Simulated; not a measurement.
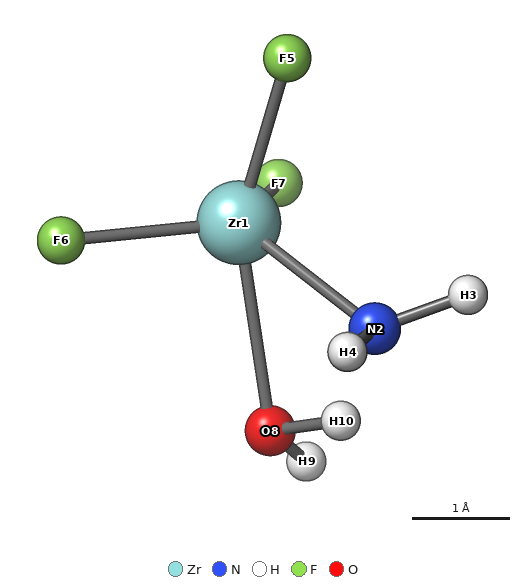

*The structure as given in the input (ball-and-stick view, seen at a tilt; atoms are numbered from 1 in the order of the input). Sticks mark near contacts.*

**Molecular dynamics, with input and output: ZrNH4OF3 (part 1 of 5)**

System: ZrNH4OF3.
Method: RKS PBE-D4/def2-SVP.

It belongs to a series of runs on one base structure; here: dynamics from the highest image of the converged band. Figures and captions count atoms from 1; the log counts them from 0 in places.

**Input**
```yaml
crystal:
  periodic: [false, false, false]
  atoms:
    - { symbol: Zr, position_ang: [-0.200111, 0.060282, 0.049711] }
    - { symbol: "N", position_ang: [-0.23016, -0.009744, 2.246428] }
    - { symbol: H, position_ang: [0.215911, -0.814028, 2.708712] }
    - { symbol: H, position_ang: [0.060446, 0.824164, 2.776212] }
    - { symbol: F, position_ang: [1.677803, -0.35129, -0.037524] }
    - { symbol: F, position_ang: [-0.317286, 1.818317, -0.700096] }
    - { symbol: F, position_ang: [-0.811278, -1.419365, -1.017285] }
    - { symbol: O, position_ang: [-2.27037, 0.026818, 0.956222] }
    - { symbol: H, position_ang: [-2.947584, -0.662099, 0.832869] }
    - { symbol: H, position_ang: [-1.631771, -0.082756, 1.870053] }
basis:
  gaussian: { orbitals: def2-SVP }
hamiltonian:
  xc: pbe
  dispersion: d4
md:
  timestep: 0.5
  n_steps: 200
  ensemble: nve
  temperature: 300.0
  initial_velocities: maxwell_boltzmann
  seed: 11892
```

Run as:
```bash
dft run input.yaml --threads 4 --pin off --max-ram 5120MiB --backend cpu --events-out ev --progress --plain --runs-dir out
```

**The program's output**
```
Engine: dft, aarch64-unknown-linux-gnu
Functional definition: PBE
  parameter kappa = 0.804
  parameter beta = 0.06672455060314922
  exchange = pbe_x(kappa = kappa, mu = beta*pi^2/3)
  correlation = pbe_c(beta = beta)
1269 factors; their error is unknown
mean field evaluation 1: about -13005.8361 eV, gradient 9.5e1 eV
mean field evaluation 2: about -12855.6685 eV, gradient 2.7e2 eV
mean field evaluation 4: about -13021.3189 eV, gradient 1.1e1 eV
mean field evaluation 8: about -13021.5805 eV, gradient 2.2e-1 eV
mean field evaluation 16: about -13021.5293 eV, gradient 1.3e-3 eV
mean field -13021.52927292 eV, -478.5323744702 hartree, gradient 1.4e-5 eV, S^2 0.000000; 0 other end points of the search recorded, 0 dependent functions left out
the calculation of the forces begins
reference -13021.52935609 eV, -478.5323775265 hartree; 29, 29 occupied and 92, 92 virtual orbitals, 1269 factors
md step     0: t =     0.00 fs  T =   300.0 K  F+E_penalty+E_count = -13021.72322836 eV  E_kin = 0.310224 eV  conserved = -13021.41300437 eV  (31 SCF iters)
these checks for a lower state are left out or cut short: starts, cluster_reference, orbital_swaps, neighbouring_geometries, increment
1269 factors; their error is unknown
mean field -13021.51966754 eV, -478.5320214792 hartree, gradient 1.3e-5 eV, S^2 0.000000; 0 other end points of the search recorded, 0 dependent functions left out
the calculation of the forces begins
reference -13021.51975069 eV, -478.5320245346 hartree; 29, 29 occupied and 92, 92 virtual orbitals, 1269 factors
md step     1: t =     0.50 fs  T =   291.0 K  F+E_penalty+E_count = -13021.71353973 eV  E_kin = 0.300886 eV  conserved = -13021.41265340 eV  (31 SCF iters, 3 dispersion substeps)
[... from here on the SCF iterations and repeated set-up lines of each step are left out, up to the last step ...]
md step     2: t =     1.00 fs  T =   267.9 K  F+E_penalty+E_count = -13021.68902439 eV  E_kin = 0.277045 eV  conserved = -13021.41197924 eV  (32 SCF iters, 3 dispersion substeps)
md step     3: t =     1.50 fs  T =   240.5 K  F+E_penalty+E_count = -13021.65997267 eV  E_kin = 0.248703 eV  conserved = -13021.41126988 eV  (32 SCF iters, 3 dispersion substeps)
md step     4: t =     2.00 fs  T =   219.2 K  F+E_penalty+E_count = -13021.63740755 eV  E_kin = 0.226628 eV  conserved = -13021.41077990 eV  (32 SCF iters, 3 dispersion substeps)
md step     5: t =     2.50 fs  T =   211.1 K  F+E_penalty+E_count = -13021.62899888 eV  E_kin = 0.218328 eV  conserved = -13021.41067097 eV  (32 SCF iters, 3 dispersion substeps)
md step     6: t =     3.00 fs  T =   218.1 K  F+E_penalty+E_count = -13021.63647101 eV  E_kin = 0.225505 eV  conserved = -13021.41096562 eV  (32 SCF iters, 3 dispersion substeps)
md step     7: t =     3.50 fs  T =   235.6 K  F+E_penalty+E_count = -13021.65521661 eV  E_kin = 0.243668 eV  conserved = -13021.41154892 eV  (31 SCF iters, 3 dispersion substeps)
md step     8: t =     4.00 fs  T =   255.2 K  F+E_penalty+E_count = -13021.67610332 eV  E_kin = 0.263886 eV  conserved = -13021.41221685 eV  (32 SCF iters, 3 dispersion substeps)
md step     9: t =     4.50 fs  T =   266.9 K  F+E_penalty+E_count = -13021.68875488 eV  E_kin = 0.276027 eV  conserved = -13021.41272743 eV  (31 SCF iters, 3 dispersion substeps)
md step    10: t =     5.00 fs  T =   263.6 K  F+E_penalty+E_count = -13021.68546407 eV  E_kin = 0.272623 eV  conserved = -13021.41284076 eV  (32 SCF iters, 3 dispersion substeps)
md step    11: t =     5.50 fs  T =   244.2 K  F+E_penalty+E_count = -13021.66493656 eV  E_kin = 0.252529 eV  conserved = -13021.41240765 eV  (32 SCF iters, 3 dispersion substeps)
md step    12: t =     6.00 fs  T =   215.5 K  F+E_penalty+E_count = -13021.63435726 eV  E_kin = 0.222819 eV  conserved = -13021.41153779 eV  (31 SCF iters, 3 dispersion substeps)
md step    13: t =     6.50 fs  T =   190.2 K  F+E_penalty+E_count = -13021.60734354 eV  E_kin = 0.196649 eV  conserved = -13021.41069418 eV  (31 SCF iters, 3 dispersion substeps)
md step    14: t =     7.00 fs  T =   180.2 K  F+E_penalty+E_count = -13021.59679822 eV  E_kin = 0.186357 eV  conserved = -13021.41044081 eV  (32 SCF iters, 3 dispersion substeps)
md step    15: t =     7.50 fs  T =   189.2 K  F+E_penalty+E_count = -13021.60658890 eV  E_kin = 0.195639 eV  conserved = -13021.41095004 eV  (32 SCF iters, 3 dispersion substeps)
md step    16: t =     8.00 fs  T =   210.0 K  F+E_penalty+E_count = -13021.62903113 eV  E_kin = 0.217193 eV  conserved = -13021.41183853 eV  (31 SCF iters, 3 dispersion substeps)
md step    17: t =     8.50 fs  T =   230.0 K  F+E_penalty+E_count = -13021.65043732 eV  E_kin = 0.237884 eV  conserved = -13021.41255293 eV  (32 SCF iters, 3 dispersion substeps)
md step    18: t =     9.00 fs  T =   238.5 K  F+E_penalty+E_count = -13021.65939682 eV  E_kin = 0.246598 eV  conserved = -13021.41279886 eV  (32 SCF iters, 3 dispersion substeps)
md step    19: t =     9.50 fs  T =   231.1 K  F+E_penalty+E_count = -13021.65155764 eV  E_kin = 0.238959 eV  conserved = -13021.41259899 eV  (31 SCF iters, 3 dispersion substeps)
md step    20: t =    10.00 fs  T =   210.4 K  F+E_penalty+E_count = -13021.62966609 eV  E_kin = 0.217548 eV  conserved = -13021.41211838 eV  (32 SCF iters, 3 dispersion substeps)
md step    21: t =    10.50 fs  T =   183.4 K  F+E_penalty+E_count = -13021.60115463 eV  E_kin = 0.189622 eV  conserved = -13021.41153215 eV  (31 SCF iters, 3 dispersion substeps)
md step    22: t =    11.00 fs  T =   158.9 K  F+E_penalty+E_count = -13021.57529834 eV  E_kin = 0.164294 eV  conserved = -13021.41100406 eV  (32 SCF iters, 3 dispersion substeps)
md step    23: t =    11.50 fs  T =   144.8 K  F+E_penalty+E_count = -13021.56045376 eV  E_kin = 0.149752 eV  conserved = -13021.41070175 eV  (32 SCF iters, 3 dispersion substeps)
md step    24: t =    12.00 fs  T =   145.6 K  F+E_penalty+E_count = -13021.56134078 eV  E_kin = 0.150576 eV  conserved = -13021.41076510 eV  (31 SCF iters, 3 dispersion substeps)
md step    25: t =    12.50 fs  T =   160.2 K  F+E_penalty+E_count = -13021.57690854 eV  E_kin = 0.165682 eV  conserved = -13021.41122671 eV  (33 SCF iters, 3 dispersion substeps)
md step    26: t =    13.00 fs  T =   181.8 K  F+E_penalty+E_count = -13021.59995966 eV  E_kin = 0.188012 eV  conserved = -13021.41194780 eV  (31 SCF iters, 3 dispersion substeps)
md step    27: t =    13.50 fs  T =   200.0 K  F+E_penalty+E_count = -13021.61944020 eV  E_kin = 0.206810 eV  conserved = -13021.41262985 eV  (31 SCF iters, 3 dispersion substeps)
md step    28: t =    14.00 fs  T =   205.2 K  F+E_penalty+E_count = -13021.62513461 eV  E_kin = 0.212216 eV  conserved = -13021.41291846 eV  (31 SCF iters, 3 dispersion substeps)
md step    29: t =    14.50 fs  T =   193.9 K  F+E_penalty+E_count = -13021.61306629 eV  E_kin = 0.200476 eV  conserved = -13021.41259050 eV  (32 SCF iters, 3 dispersion substeps)
md step    30: t =    15.00 fs  T =   171.1 K  F+E_penalty+E_count = -13021.58867710 eV  E_kin = 0.176911 eV  conserved = -13021.41176601 eV  (32 SCF iters, 3 dispersion substeps)
md step    31: t =    15.50 fs  T =   148.7 K  F+E_penalty+E_count = -13021.56472342 eV  E_kin = 0.153775 eV  conserved = -13021.41094867 eV  (32 SCF iters, 3 dispersion substeps)
md step    32: t =    16.00 fs  T =   138.2 K  F+E_penalty+E_count = -13021.55363616 eV  E_kin = 0.142947 eV  conserved = -13021.41068934 eV  (32 SCF iters, 3 dispersion substeps)
md step    33: t =    16.50 fs  T =   143.4 K  F+E_penalty+E_count = -13021.55941578 eV  E_kin = 0.148317 eV  conserved = -13021.41109890 eV  (31 SCF iters, 3 dispersion substeps)
md step    34: t =    17.00 fs  T =   158.7 K  F+E_penalty+E_count = -13021.57593236 eV  E_kin = 0.164150 eV  conserved = -13021.41178283 eV  (31 SCF iters, 3 dispersion substeps)
md step    35: t =    17.50 fs  T =   174.4 K  F+E_penalty+E_count = -13021.59257562 eV  E_kin = 0.180308 eV  conserved = -13021.41226724 eV  (31 SCF iters, 3 dispersion substeps)
md step    36: t =    18.00 fs  T =   182.8 K  F+E_penalty+E_count = -13021.60135786 eV  E_kin = 0.188993 eV  conserved = -13021.41236494 eV  (32 SCF iters, 3 dispersion substeps)
md step    37: t =    18.50 fs  T =   181.7 K  F+E_penalty+E_count = -13021.60008257 eV  E_kin = 0.187917 eV  conserved = -13021.41216600 eV  (31 SCF iters, 3 dispersion substeps)
md step    38: t =    19.00 fs  T =   173.6 K  F+E_penalty+E_count = -13021.59133699 eV  E_kin = 0.179494 eV  conserved = -13021.41184334 eV  (31 SCF iters, 3 dispersion substeps)
md step    39: t =    19.50 fs  T =   162.9 K  F+E_penalty+E_count = -13021.57997703 eV  E_kin = 0.168458 eV  conserved = -13021.41151878 eV  (31 SCF iters, 3 dispersion substeps)
md step    40: t =    20.00 fs  T =   154.6 K  F+E_penalty+E_count = -13021.57114760 eV  E_kin = 0.159897 eV  conserved = -13021.41125097 eV  (31 SCF iters, 3 dispersion substeps)
md step    41: t =    20.50 fs  T =   152.9 K  F+E_penalty+E_count = -13021.56917425 eV  E_kin = 0.158089 eV  conserved = -13021.41108550 eV  (32 SCF iters, 3 dispersion substeps)
md step    42: t =    21.00 fs  T =   160.1 K  F+E_penalty+E_count = -13021.57669120 eV  E_kin = 0.165596 eV  conserved = -13021.41109483 eV  (31 SCF iters, 3 dispersion substeps)
md step    43: t =    21.50 fs  T =   176.1 K  F+E_penalty+E_count = -13021.59349007 eV  E_kin = 0.182135 eV  conserved = -13021.41135548 eV  (32 SCF iters, 3 dispersion substeps)
md step    44: t =    22.00 fs  T =   196.9 K  F+E_penalty+E_count = -13021.61546820 eV  E_kin = 0.203607 eV  conserved = -13021.41186138 eV  (32 SCF iters, 3 dispersion substeps)
md step    45: t =    22.50 fs  T =   215.2 K  F+E_penalty+E_count = -13021.63493743 eV  E_kin = 0.222498 eV  conserved = -13021.41243961 eV  (31 SCF iters, 3 dispersion substeps)
md step    46: t =    23.00 fs  T =   223.1 K  F+E_penalty+E_count = -13021.64343145 eV  E_kin = 0.230663 eV  conserved = -13021.41276875 eV  (32 SCF iters, 3 dispersion substeps)
md step    47: t =    23.50 fs  T =   216.6 K  F+E_penalty+E_count = -13021.63655786 eV  E_kin = 0.223995 eV  conserved = -13021.41256322 eV  (32 SCF iters, 3 dispersion substeps)
md step    48: t =    24.00 fs  T =   199.4 K  F+E_penalty+E_count = -13021.61805772 eV  E_kin = 0.206211 eV  conserved = -13021.41184704 eV  (31 SCF iters, 3 dispersion substeps)
md step    49: t =    24.50 fs  T =   181.8 K  F+E_penalty+E_count = -13021.59910634 eV  E_kin = 0.188038 eV  conserved = -13021.41106835 eV  (32 SCF iters, 3 dispersion substeps)
md step    50: t =    25.00 fs  T =   174.8 K  F+E_penalty+E_count = -13021.59151842 eV  E_kin = 0.180727 eV  conserved = -13021.41079172 eV  (31 SCF iters, 3 dispersion substeps)
md step    51: t =    25.50 fs  T =   182.1 K  F+E_penalty+E_count = -13021.59950019 eV  E_kin = 0.188327 eV  conserved = -13021.41117317 eV  (32 SCF iters, 3 dispersion substeps)
md step    52: t =    26.00 fs  T =   198.7 K  F+E_penalty+E_count = -13021.61733455 eV  E_kin = 0.205496 eV  conserved = -13021.41183845 eV  (32 SCF iters, 3 dispersion substeps)
md step    53: t =    26.50 fs  T =   215.1 K  F+E_penalty+E_count = -13021.63472669 eV  E_kin = 0.222425 eV  conserved = -13021.41230134 eV  (32 SCF iters, 3 dispersion substeps)
md step    54: t =    27.00 fs  T =   224.0 K  F+E_penalty+E_count = -13021.64403864 eV  E_kin = 0.231674 eV  conserved = -13021.41236476 eV  (31 SCF iters, 3 dispersion substeps)
md step    55: t =    27.50 fs  T =   223.8 K  F+E_penalty+E_count = -13021.64357087 eV  E_kin = 0.231438 eV  conserved = -13021.41213274 eV  (31 SCF iters, 3 dispersion substeps)
md step    56: t =    28.00 fs  T =   217.1 K  F+E_penalty+E_count = -13021.63633488 eV  E_kin = 0.224526 eV  conserved = -13021.41180912 eV  (31 SCF iters, 3 dispersion substeps)
md step    57: t =    28.50 fs  T =   208.4 K  F+E_penalty+E_count = -13021.62707645 eV  E_kin = 0.215533 eV  conserved = -13021.41154299 eV  (31 SCF iters, 3 dispersion substeps)
md step    58: t =    29.00 fs  T =   201.7 K  F+E_penalty+E_count = -13021.61992150 eV  E_kin = 0.208532 eV  conserved = -13021.41138939 eV  (32 SCF iters, 3 dispersion substeps)
md step    59: t =    29.50 fs  T =   199.2 K  F+E_penalty+E_count = -13021.61737533 eV  E_kin = 0.206033 eV  conserved = -13021.41134218 eV  (32 SCF iters, 3 dispersion substeps)
md step    60: t =    30.00 fs  T =   202.0 K  F+E_penalty+E_count = -13021.62027830 eV  E_kin = 0.208893 eV  conserved = -13021.41138557 eV  (31 SCF iters, 3 dispersion substeps)
md step    61: t =    30.50 fs  T =   209.3 K  F+E_penalty+E_count = -13021.62798230 eV  E_kin = 0.216456 eV  conserved = -13021.41152657 eV  (31 SCF iters, 3 dispersion substeps)
md step    62: t =    31.00 fs  T =   219.0 K  F+E_penalty+E_count = -13021.63828817 eV  E_kin = 0.226511 eV  conserved = -13021.41177759 eV  (32 SCF iters, 3 dispersion substeps)
md step    63: t =    31.50 fs  T =   227.6 K  F+E_penalty+E_count = -13021.64741645 eV  E_kin = 0.235329 eV  conserved = -13021.41208743 eV  (32 SCF iters, 3 dispersion substeps)
md step    64: t =    32.00 fs  T =   230.8 K  F+E_penalty+E_count = -13021.65097086 eV  E_kin = 0.238683 eV  conserved = -13021.41228794 eV  (32 SCF iters, 3 dispersion substeps)
md step    65: t =    32.50 fs  T =   226.6 K  F+E_penalty+E_count = -13021.64649803 eV  E_kin = 0.234323 eV  conserved = -13021.41217551 eV  (31 SCF iters, 3 dispersion substeps)
md step    66: t =    33.00 fs  T =   217.2 K  F+E_penalty+E_count = -13021.63630383 eV  E_kin = 0.224566 eV  conserved = -13021.41173782 eV  (32 SCF iters, 3 dispersion substeps)
md step    67: t =    33.50 fs  T =   208.9 K  F+E_penalty+E_count = -13021.62730123 eV  E_kin = 0.216008 eV  conserved = -13021.41129279 eV  (31 SCF iters, 3 dispersion substeps)
md step    68: t =    34.00 fs  T =   207.8 K  F+E_penalty+E_count = -13021.62618459 eV  E_kin = 0.214928 eV  conserved = -13021.41125662 eV  (31 SCF iters, 3 dispersion substeps)
md step    69: t =    34.50 fs  T =   214.4 K  F+E_penalty+E_count = -13021.63344200 eV  E_kin = 0.221743 eV  conserved = -13021.41169911 eV  (32 SCF iters, 3 dispersion substeps)
md step    70: t =    35.00 fs  T =   222.6 K  F+E_penalty+E_count = -13021.64239344 eV  E_kin = 0.230142 eV  conserved = -13021.41225099 eV  (32 SCF iters, 3 dispersion substeps)
md step    71: t =    35.50 fs  T =   224.4 K  F+E_penalty+E_count = -13021.64452202 eV  E_kin = 0.232034 eV  conserved = -13021.41248762 eV  (31 SCF iters, 3 dispersion substeps)
md step    72: t =    36.00 fs  T =   216.1 K  F+E_penalty+E_count = -13021.63578724 eV  E_kin = 0.223501 eV  conserved = -13021.41228635 eV  (32 SCF iters, 3 dispersion substeps)
md step    73: t =    36.50 fs  T =   200.1 K  F+E_penalty+E_count = -13021.61871682 eV  E_kin = 0.206893 eV  conserved = -13021.41182374 eV  (31 SCF iters, 3 dispersion substeps)
md step    74: t =    37.00 fs  T =   182.4 K  F+E_penalty+E_count = -13021.59999574 eV  E_kin = 0.188626 eV  conserved = -13021.41137004 eV  (32 SCF iters, 3 dispersion substeps)
md step    75: t =    37.50 fs  T =   169.5 K  F+E_penalty+E_count = -13021.58643081 eV  E_kin = 0.175312 eV  conserved = -13021.41111836 eV  (32 SCF iters, 3 dispersion substeps)
md step    76: t =    38.00 fs  T =   165.2 K  F+E_penalty+E_count = -13021.58190972 eV  E_kin = 0.170783 eV  conserved = -13021.41112720 eV  (31 SCF iters, 3 dispersion substeps)
md step    77: t =    38.50 fs  T =   169.3 K  F+E_penalty+E_count = -13021.58636432 eV  E_kin = 0.175020 eV  conserved = -13021.41134466 eV  (32 SCF iters, 3 dispersion substeps)
md step    78: t =    39.00 fs  T =   178.7 K  F+E_penalty+E_count = -13021.59646753 eV  E_kin = 0.184802 eV  conserved = -13021.41166554 eV  (31 SCF iters, 3 dispersion substeps)
md step    79: t =    39.50 fs  T =   188.8 K  F+E_penalty+E_count = -13021.60723109 eV  E_kin = 0.195246 eV  conserved = -13021.41198485 eV  (31 SCF iters, 3 dispersion substeps)
md step    80: t =    40.00 fs  T =   194.8 K  F+E_penalty+E_count = -13021.61368597 eV  E_kin = 0.201462 eV  conserved = -13021.41222407 eV  (32 SCF iters, 3 dispersion substeps)
md step    81: t =    40.50 fs  T =   193.3 K  F+E_penalty+E_count = -13021.61221615 eV  E_kin = 0.199895 eV  conserved = -13021.41232105 eV  (32 SCF iters, 3 dispersion substeps)
md step    82: t =    41.00 fs  T =   183.2 K  F+E_penalty+E_count = -13021.60163637 eV  E_kin = 0.189430 eV  conserved = -13021.41220608 eV  (32 SCF iters, 3 dispersion substeps)
md step    83: t =    41.50 fs  T =   166.7 K  F+E_penalty+E_count = -13021.58425826 eV  E_kin = 0.172429 eV  conserved = -13021.41182900 eV  (32 SCF iters, 3 dispersion substeps)
md step    84: t =    42.00 fs  T =   150.0 K  F+E_penalty+E_count = -13021.56640665 eV  E_kin = 0.155124 eV  conserved = -13021.41128289 eV  (31 SCF iters, 3 dispersion substeps)
md step    85: t =    42.50 fs  T =   141.0 K  F+E_penalty+E_count = -13021.55666635 eV  E_kin = 0.145782 eV  conserved = -13021.41088467 eV  (32 SCF iters, 3 dispersion substeps)
md step    86: t =    43.00 fs  T =   145.1 K  F+E_penalty+E_count = -13021.56101977 eV  E_kin = 0.150038 eV  conserved = -13021.41098183 eV  (31 SCF iters, 3 dispersion substeps)
md step    87: t =    43.50 fs  T =   160.8 K  F+E_penalty+E_count = -13021.57785409 eV  E_kin = 0.166266 eV  conserved = -13021.41158761 eV  (32 SCF iters, 3 dispersion substeps)
md step    88: t =    44.00 fs  T =   179.5 K  F+E_penalty+E_count = -13021.59789348 eV  E_kin = 0.185580 eV  conserved = -13021.41231390 eV  (31 SCF iters, 3 dispersion substeps)
md step    89: t =    44.50 fs  T =   190.7 K  F+E_penalty+E_count = -13021.60991373 eV  E_kin = 0.197194 eV  conserved = -13021.41271931 eV  (32 SCF iters, 3 dispersion substeps)
md step    90: t =    45.00 fs  T =   188.3 K  F+E_penalty+E_count = -13021.60737776 eV  E_kin = 0.194742 eV  conserved = -13021.41263589 eV  (32 SCF iters, 3 dispersion substeps)
md step    91: t =    45.50 fs  T =   173.1 K  F+E_penalty+E_count = -13021.59121483 eV  E_kin = 0.179036 eV  conserved = -13021.41217841 eV  (32 SCF iters, 3 dispersion substeps)
md step    92: t =    46.00 fs  T =   151.6 K  F+E_penalty+E_count = -13021.56830524 eV  E_kin = 0.156726 eV  conserved = -13021.41157887 eV  (31 SCF iters, 3 dispersion substeps)
md step    93: t =    46.50 fs  T =   132.4 K  F+E_penalty+E_count = -13021.54794568 eV  E_kin = 0.136886 eV  conserved = -13021.41105976 eV  (32 SCF iters, 3 dispersion substeps)
md step    94: t =    47.00 fs  T =   123.3 K  F+E_penalty+E_count = -13021.53827909 eV  E_kin = 0.127490 eV  conserved = -13021.41078947 eV  (31 SCF iters, 3 dispersion substeps)
md step    95: t =    47.50 fs  T =   128.3 K  F+E_penalty+E_count = -13021.54354901 eV  E_kin = 0.132686 eV  conserved = -13021.41086316 eV  (32 SCF iters, 3 dispersion substeps)
md step    96: t =    48.00 fs  T =   146.3 K  F+E_penalty+E_count = -13021.56258470 eV  E_kin = 0.151310 eV  conserved = -13021.41127460 eV  (32 SCF iters, 3 dispersion substeps)
md step    97: t =    48.50 fs  T =   171.2 K  F+E_penalty+E_count = -13021.58895376 eV  E_kin = 0.177057 eV  conserved = -13021.41189725 eV  (32 SCF iters, 3 dispersion substeps)
md step    98: t =    49.00 fs  T =   193.9 K  F+E_penalty+E_count = -13021.61302184 eV  E_kin = 0.200516 eV  conserved = -13021.41250597 eV  (32 SCF iters, 3 dispersion substeps)
md step    99: t =    49.50 fs  T =   205.7 K  F+E_penalty+E_count = -13021.62554231 eV  E_kin = 0.212702 eV  conserved = -13021.41283990 eV  (31 SCF iters, 3 dispersion substeps)
md step   100: t =    50.00 fs  T =   202.2 K  F+E_penalty+E_count = -13021.62173991 eV  E_kin = 0.209044 eV  conserved = -13021.41269639 eV  (32 SCF iters, 3 dispersion substeps)
md step   101: t =    50.50 fs  T =   186.0 K  F+E_penalty+E_count = -13021.60435151 eV  E_kin = 0.192297 eV  conserved = -13021.41205489 eV  (32 SCF iters, 3 dispersion substeps)
md step   102: t =    51.00 fs  T =   166.8 K  F+E_penalty+E_count = -13021.58367924 eV  E_kin = 0.172485 eV  conserved = -13021.41119434 eV  (32 SCF iters, 3 dispersion substeps)
```

Time and hardware: the PBE-D4/def2-SVP dynamics run behind this (10 atoms in its input) needed 5 min on 4 threads of Arm Neoverse V2, with a peak memory of 0.17 GiB. The host was shared, so the time is rough. The program was a development build.
